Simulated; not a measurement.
# Layer-resolved density of states of B/Hf(0001)

The density of states of B/Hf(0001), projected onto the atoms of each layer (PBE, 6 × 6 k-points in the plane). Symbols along the top name the layers, the dashed line is the Fermi level. The brightest or darkest 1 % of values share one colour.

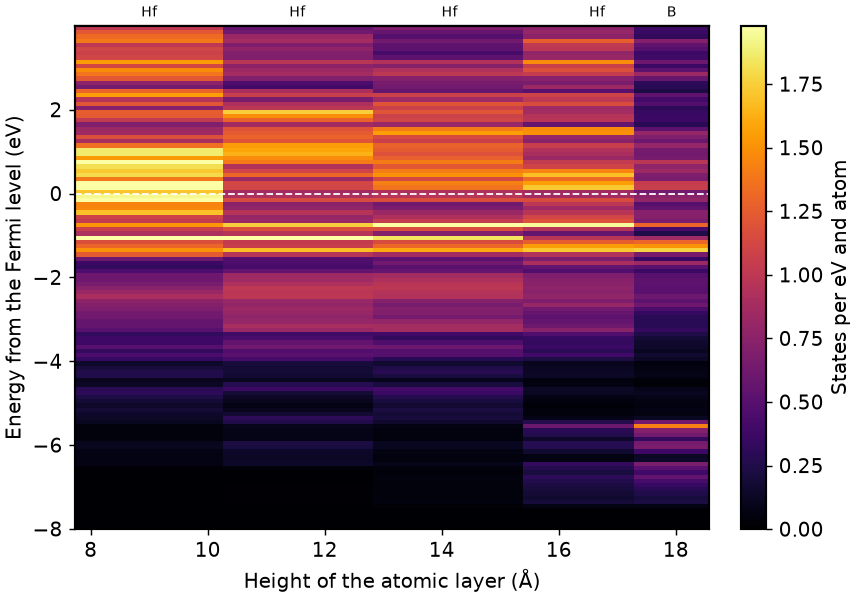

Within 1 eV of the Fermi level the Hf layer at 9.0 Å has the most states, 1.64 per eV and atom, and the B layer at 17.9 Å the fewest, 0.73. There is one B atom to 17.7 Å² of surface. B sits on the upper face alone, in fcc hollows; whether it would rather sit elsewhere isn't told here. The lower face is bare. Spin–orbit coupling is left out.

Unless a measurement is named, the values are calculated.

Cost of the run (relaxation of atoms and DOS, PBE, Hf8B, 18 atoms, k-mesh 6×6×1, cutoff 420 eV): 17 min of wall time on 4 threads of Arm Neoverse V1, shared host.
